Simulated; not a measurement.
BClH5NOSi

The calculation's input:

```
crystal:
  periodic: [false, false, false]
  atoms:
    - { symbol: "N", position_ang: [-1.2243, -0.8565, -1.1231] }
    - { symbol: Si, position_ang: [-0.2622, -0.8293, 0.3385] }
    - { symbol: Cl, position_ang: [1.3371, -2.1091, 0.0389] }
    - { symbol: B, position_ang: [0.4674, 0.9756, 0.7026] }
    - { symbol: O, position_ang: [1.2162, 1.6524, -0.2987] }
    - { symbol: H, position_ang: [-0.6842, -0.4068, -1.9064] }
    - { symbol: H, position_ang: [-2.0159, -0.124, -0.9627] }
    - { symbol: H, position_ang: [-1.0202, -1.2802, 1.4727] }
    - { symbol: H, position_ang: [0.1218, 1.5121, 1.7672] }
    - { symbol: H, position_ang: [2.1474, 1.4146, -0.0263] }
basis:
  gaussian: { orbitals: "6-31G*" }
hamiltonian:
  xc: pbe
relax:
  f_tol: 0.02
  max_steps: 50
output:
  orbitals: {}
```

Run with:

```sh
dft run input.yaml --threads 2 --pin off --max-ram 3072MiB --backend cpu --events-out ev --progress --plain --runs-dir out
```

The fields are those of the relaxed geometry.

Computed with an electronic-structure code, RKS PBE/6-31G*.

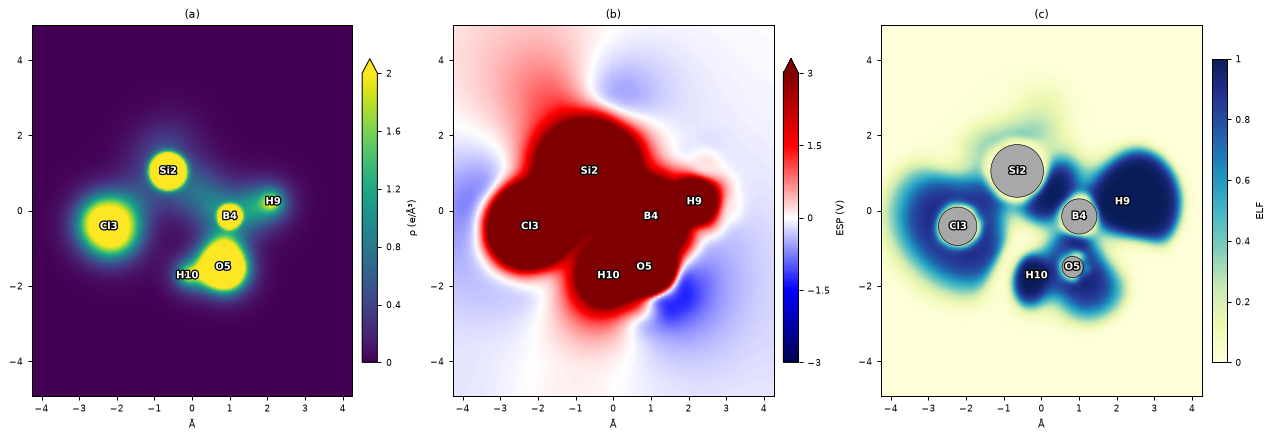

Figure 1. (a) electron density; (b) molecular electrostatic potential; (c) electron localisation function on the plane of atoms Cl3, Si2 and B4. Grey discs cover the atomic cores in the ELF map.

Q: Interpret the plot.

A: Atoms in the plane: Si, Cl, B, O and H.
B–O (1.36 Å): the density is about 2.1 e/Å³ at the midpoint; the ELF peaks at about 0.95 between the atoms, as expected for a shared but strongly polarised pair.
Si–B (2.04 Å): ρ at the midpoint is about 0.79 e/Å³; the ELF peaks at about 1 between the atoms, as expected for a shared electron pair.
Si–Cl (2.16 Å): ρ is about 0.72 e/Å³ halfway; the ELF peaks at about 0.85 between the atoms (a polar covalent bond).
O–H (0.99 Å): ρ at the midpoint is about 3.5 e/Å³; the ELF climbs to about 1 towards the hydrogen, as it does in any bond to H; a covalent bond by its length.
B–H (1.21 Å): ρ at the midpoint is about 1.2 e/Å³; the ELF climbs to about 1 towards the hydrogen (an ordinary covalent bond to hydrogen).
The ELF also peaks beside O5 and Cl3, away from the bonds: lone-pair regions.
In this plane, outside the dense part of the molecule, the potential is most negative (−1.3 V) near O5.

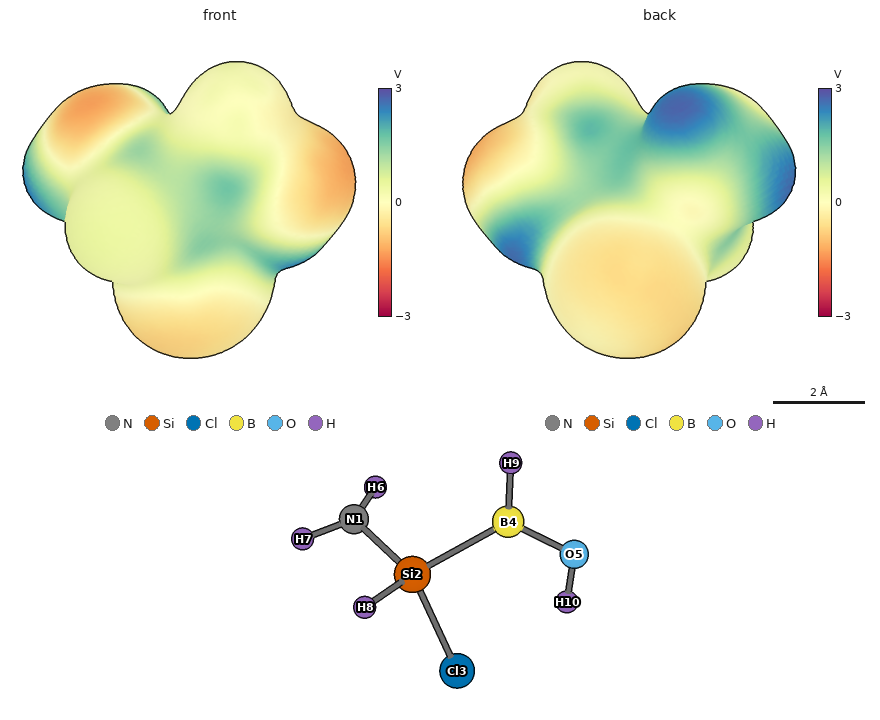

Figure 2. The electrostatic potential painted on the density surface at 0.004 e/bohr³, seen from the front and from behind; the colour scale runs from red (negative) to blue (positive). The bare structure is drawn below in the same view.

Q: Where is the surface potential most negative and most positive?

A: The most negative region (about −1.2 V, or −28 kcal/mol for a unit charge) lies over N1 and O5, the most positive (about +2.7 V, or +62 kcal/mol for a unit charge) over H6, H7 and H10.

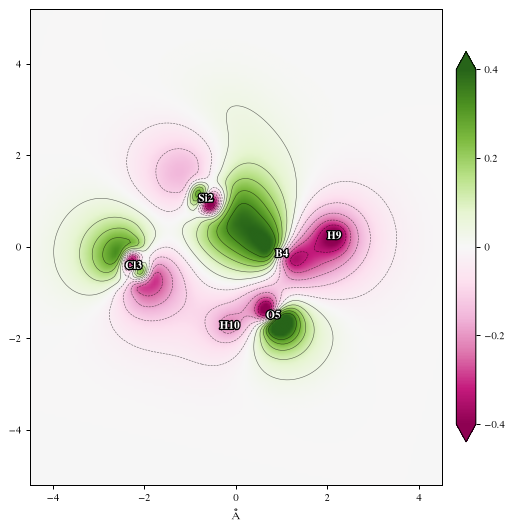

Figure 3. The HOMO−1 on the plane of atoms Si2, B4 and O5 (values in Å⁻³ᐟ²; the overall sign is arbitrary).

Q: Where does this orbital lie, and at what energy?

A: It lies mainly on Si2 (about 20 %), B4 (about 20 %), N1 (about 20 %), Cl3 (about 15 %), O5 (about 10 %) and H9 (about 10 %). Its energy is −6.61 eV.

Run time: the PBE/6-31G* relaxation behind this (10 atoms in its input) needed 48 s of wall time on 2 threads of Arm Neoverse V1, with a peak memory of 0.18 GiB. The host was shared, and the program was a development build.
